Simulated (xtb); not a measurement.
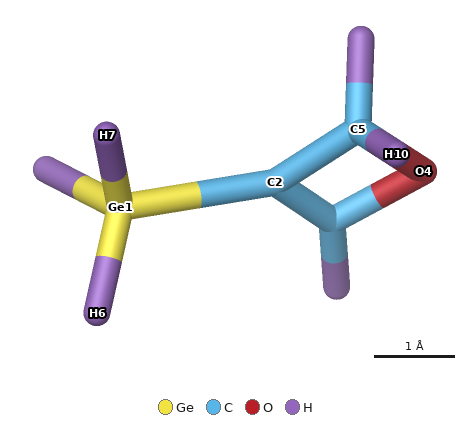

*The starting structure (stick view, seen at a tilt; atoms are numbered from 1 in the order of the input). Sticks mark near contacts.*

Bond lengths as drawn: C–C 1.19 to 1.36 Å, C–Ge 2.03 Å, C–H 1.09 to 1.23 Å, C–O 1.34 to 1.45 Å and Ge–H 1.39 to 1.56 Å.

C$_{3}$H$_{6}$GeO: geometry relaxation (part 1 of 3)

- system: C$_{3}$H$_{6}$GeO
- method: GFN2-xTB (xtb 6.7.1)

**What the program printed**
```
* xtb version 6.7.1
   ID    Z sym.   atoms
    1   32 Ge     1
    2    6 C      2, 3, 5
    3    8 O      4
    4    1 H      6-11

           -------------------------------------------------
          |                Calculation Setup                |
           -------------------------------------------------

          program call               : xtb start.xyz --gfn2 --ohess loose -P 1
          coordinate file            : start.xyz
          omp threads                :                     1

           -------------------------------------------------
          |                 G F N 2 - x T B                 |
           -------------------------------------------------

      * Hamiltonian:
        H0-scaling (s, p, d)           1.850000    2.230000    2.230000
        zeta-weighting                 0.500000
      * Dispersion:
        s8                             2.700000
        a1                             0.520000
        a2                             5.000000
        s9                             5.000000
      * Repulsion:
        kExp                           1.500000    1.000000
        rExp                           1.000000
      * Coulomb:
        alpha                          2.000000
        third order                    shell-resolved
        anisotropic                    true
        a3                             3.000000
        a5                             4.000000
        cn-shift                       1.200000
        cn-exp                         4.000000
        max-rad                        5.000000

          ...................................................
          :                      SETUP                      :
          :.................................................:
          :  # basis functions                  32          :
          :  # atomic orbitals                  31          :
          :  # shells                           17          :
          :  # electrons                        28          :
          :  max. iterations                   250          :
          :  Hamiltonian                  GFN2-xTB          :
          :  restarted?                      false          :
          :  GBSA solvation                  false          :
          :  PC potential                    false          :
          :  electronic temp.          300.0000000     K    :
          :  accuracy                    1.0000000          :
          :  -> integral cutoff          0.2500000E+02      :
          :  -> integral neglect         0.1000000E-07      :
          :  -> SCF convergence          0.1000000E-05 Eh   :
          :  -> wf. convergence          0.1000000E-03 e    :
          :  Broyden damping             0.4000000          :
          :  net charge                          0          :
          :  unpaired electrons                  0          :
          ...................................................

 iter      E             dE          RMSdq      gap      omega  full diag
   1    -15.4969432 -0.154969E+02  0.495E+00    5.18       0.0  T
   2    -15.5362857 -0.393426E-01  0.557E+00    5.86       1.0  T
   3    -15.5627331 -0.264474E-01  0.343E+00    5.79       1.0  T
   4    -15.5567540  0.597914E-02  0.175E+00    5.93       1.0  T
   5    -15.5643751 -0.762111E-02  0.330E-01    5.82       1.0  T
   6    -15.5645837 -0.208567E-03  0.130E-01    5.82       1.0  T
   7    -15.5646144 -0.307085E-04  0.318E-02    5.81       1.0  T
   8    -15.5646153 -0.965613E-06  0.157E-02    5.81       1.9  T
   9    -15.5646154 -0.441193E-07  0.628E-03    5.81       4.8  T
  10    -15.5646154 -0.208279E-07  0.245E-03    5.81      12.3  T
  11    -15.5646154 -0.619075E-08  0.268E-04    5.81     112.6  T
  12    -15.5646154 -0.116446E-09  0.744E-05    5.81     405.3  T

   *** convergence criteria satisfied after 12 iterations ***

         #    Occupation            Energy/Eh            Energy/eV
      -------------------------------------------------------------
         1        2.0000           -0.7323824             -19.9291
       ...           ...                  ...                  ...
         8        2.0000           -0.5367885             -14.6068
         9        2.0000           -0.4690206             -12.7627
        10        2.0000           -0.4575921             -12.4517
        11        2.0000           -0.4497543             -12.2384
        12        2.0000           -0.4404405             -11.9850
        13        2.0000           -0.4197968             -11.4233
        14        2.0000           -0.4030333             -10.9671 (HOMO)
        15                         -0.1895117              -5.1569 (LUMO)
        16                         -0.1546677              -4.2087
        17                         -0.1245730              -3.3898
        18                         -0.0931985              -2.5361
        19                         -0.0337661              -0.9188
       ...                                ...                  ...
        31                          1.2729097              34.6376
      -------------------------------------------------------------
                  HL-Gap            0.2135216 Eh            5.8102 eV
             Fermi-level           -0.2962725 Eh           -8.0620 eV

 SCC (total)                   0 d,  0 h,  0 min,  0.013 sec
 SCC setup                      ...        0 min,  0.000 sec (  1.127%)
 Dispersion                     ...        0 min,  0.000 sec (  0.624%)
 classical contributions        ...        0 min,  0.000 sec (  0.208%)
 integral evaluation            ...        0 min,  0.002 sec ( 13.255%)
 iterations                     ...        0 min,  0.007 sec ( 53.016%)
 molecular gradient             ...        0 min,  0.004 sec ( 29.673%)
 printout                       ...        0 min,  0.000 sec (  1.909%)

         :::::::::::::::::::::::::::::::::::::::::::::::::::::
         ::                     SUMMARY                     ::
         :::::::::::::::::::::::::::::::::::::::::::::::::::::
         :: total energy             -15.320720463027 Eh    ::
         :: gradient norm              0.476616284511 Eh/a0 ::
         :: HOMO-LUMO gap              5.810219525079 eV    ::
         ::.................................................::
         :: SCC energy               -15.564607723707 Eh    ::
         :: -> isotropic ES            0.018415468439 Eh    ::
         :: -> anisotropic ES         -0.000252411742 Eh    ::
         :: -> anisotropic XC          0.002971822322 Eh    ::
         :: -> dispersion             -0.006094979860 Eh    ::
         :: repulsion energy           0.243887260680 Eh    ::
         :: add. restraining           0.000000000000 Eh    ::
         :: total charge              -0.000000000000 e     ::
         :::::::::::::::::::::::::::::::::::::::::::::::::::::

      -----------------------------------------------------------
     |                   =====================                   |
     |                        A N C O P T                        |
     |                   =====================                   |
     |               Approximate Normal Coordinate               |
     |                Rational Function Optimizer                |
      -----------------------------------------------------------
      -----------------------------------------------------------
     |                   =====================                   |
     |                        A N C O P T                        |
     |                   =====================                   |
     |               Approximate Normal Coordinate               |
     |                Rational Function Optimizer                |
      -----------------------------------------------------------

          ...................................................
          :                      SETUP                      :
          :.................................................:
          :   optimization level             loose          :
          :   max. optcycles                   200          :
          :   ANC micro-cycles                  20          :
          :   degrees of freedom                27          :
          :.................................................:
          :   RF solver                   davidson          :
          :   write xtbopt.log                true          :
          :   linear?                        false          :
          :   energy convergence         0.5000000E-04 Eh   :
          :   grad. convergence          0.4000000E-02 Eh/α :
          :   maxmium RF displ.          1.0000000          :
          :   Hlow (freq-cutoff)         0.1000000E-01      :
          :   Hmax (freq-cutoff)         5.0000000          :
          :   S6 in model hess.         20.0000000          :
          ...................................................

generating ANC from exact Hessian ...
Using Lindh-Hessian (1995)
 Shifting diagonal of input Hessian by    8.6107231789701224E-003
 Lowest  eigenvalues of input Hessian
    0.000000    0.000000    0.000000    0.000000    0.000000    0.000000
    0.010000    0.012411    0.014180    0.019137    0.022519    0.026532
    0.032388    0.037618    0.041261    0.085145    0.121304    0.126343
 Highest eigenvalues
    1.042686    1.159800    1.230697    1.755928    1.987925    2.401561

........................................................................
.............................. CYCLE    1 ..............................
........................................................................

 iter      E             dE          RMSdq      gap      omega  full diag
   1    -15.5646154 -0.155646E+02  0.203E-05    5.81       0.0  T
   2    -15.5646154 -0.149214E-12  0.892E-06    5.81    3378.4  T
   3    -15.5646154 -0.111910E-12  0.105E-05    5.81    2864.4  T
     SCC iter.                  ...        0 min,  0.002 sec
     gradient                   ...        0 min,  0.005 sec
 * total energy  :   -15.3207205 Eh     change       -0.1629452E-10 Eh
   gradient norm :     0.4766167 Eh/α   predicted     0.0000000E+00 (-100.00%)
   displ. norm   :     0.2625842 α      lambda       -0.1052989E+00
   maximum displ.:     0.1725667 α      in ANC's #27, #25, #12, ...

........................................................................
.............................. CYCLE    2 ..............................
........................................................................

 iter      E             dE          RMSdq      gap      omega  full diag
   1    -15.5550010 -0.155550E+02  0.773E-01    4.72       0.0  T
   2    -15.5554688 -0.467791E-03  0.694E-01    4.73       1.0  T
   3    -15.5555556 -0.868031E-04  0.352E-01    4.74       1.0  T
   4    -15.5555300  0.255744E-04  0.142E-01    4.72       1.0  T
   5    -15.5555805 -0.505322E-04  0.225E-02    4.73       1.3  T
   6    -15.5555806 -0.904172E-07  0.131E-02    4.73       2.3  T
   7    -15.5555816 -0.101425E-05  0.733E-03    4.73       4.1  T
   8    -15.5555817 -0.370482E-07  0.229E-03    4.73      13.2  T
   9    -15.5555817 -0.759098E-08  0.411E-04    4.73      73.3  T
  10    -15.5555817 -0.305713E-09  0.753E-05    4.73     400.2  T
     SCC iter.                  ...        0 min,  0.006 sec
     gradient                   ...        0 min,  0.005 sec
 * total energy  :   -15.3849884 Eh     change       -0.6426792E-01 Eh
   gradient norm :     0.1247585 Eh/α   predicted    -0.5627965E-01 ( -12.43%)
   displ. norm   :     0.2014384 α      lambda       -0.1483132E-01
   maximum displ.:     0.0679904 α      in ANC's #5, #8, #16, ...

........................................................................
.............................. CYCLE    3 ..............................
........................................................................

 iter      E             dE          RMSdq      gap      omega  full diag
   1    -15.5597535 -0.155598E+02  0.549E-01    4.47       0.0  T
   2    -15.5598104 -0.569143E-04  0.332E-01    4.48       1.0  T
   3    -15.5596491  0.161292E-03  0.158E-01    4.47       1.0  T
   4    -15.5598278 -0.178704E-03  0.376E-02    4.48       1.0  T
   5    -15.5598332 -0.536604E-05  0.167E-02    4.47       1.8  T
   6    -15.5598342 -0.100448E-05  0.447E-03    4.47       6.8  T
   7    -15.5598342 -0.478490E-07  0.242E-03    4.47      12.5  T
   8    -15.5598342 -0.968064E-08  0.601E-04    4.47      50.2  T
   9    -15.5598342 -0.657277E-09  0.202E-04    4.47     149.6  T
     SCC iter.                  ...        0 min,  0.005 sec
     gradient                   ...        0 min,  0.004 sec
 * total energy  :   -15.3930556 Eh     change       -0.8067230E-02 Eh
   gradient norm :     0.0301205 Eh/α   predicted    -0.7716566E-02 (  -4.35%)
   displ. norm   :     0.1028155 α      lambda       -0.1496768E-02
   maximum displ.:     0.0546290 α      in ANC's #8, #12, #2, ...

........................................................................
.............................. CYCLE    4 ..............................
........................................................................

 iter      E             dE          RMSdq      gap      omega  full diag
   1    -15.5537292 -0.155537E+02  0.199E-01    4.42       0.0  T
   2    -15.5537333 -0.408803E-05  0.125E-01    4.42       1.0  T
   3    -15.5537206  0.126990E-04  0.405E-02    4.42       1.0  T
   4    -15.5537331 -0.124571E-04  0.152E-02    4.42       2.0  T
   5    -15.5537348 -0.174727E-05  0.432E-03    4.42       7.0  T
   6    -15.5537349 -0.187140E-07  0.135E-03    4.42      22.4  T
   7    -15.5537349  0.109901E-09  0.442E-04    4.42      68.3  T
   8    -15.5537349 -0.687864E-09  0.153E-04    4.42     197.0  T
     SCC iter.                  ...        0 min,  0.005 sec
     gradient                   ...        0 min,  0.005 sec
 * total energy  :   -15.3938861 Eh     change       -0.8305045E-03 Eh
   gradient norm :     0.0103434 Eh/α   predicted    -0.7562962E-03 (  -8.94%)
   displ. norm   :     0.0432512 α      lambda       -0.1626652E-03
   maximum displ.:     0.0250064 α      in ANC's #3, #4, #2, ...

........................................................................
.............................. CYCLE    5 ..............................
........................................................................
```

Cost: the xtb run behind this (11 atoms in its input) needed 0.85 s on one thread of Intel Xeon at 2.5 GHz (Skylake/Cascade Lake). The command was `xtb start.xyz --gfn2 --ohess loose -P 1 > out.txt`. The host was shared with other jobs.
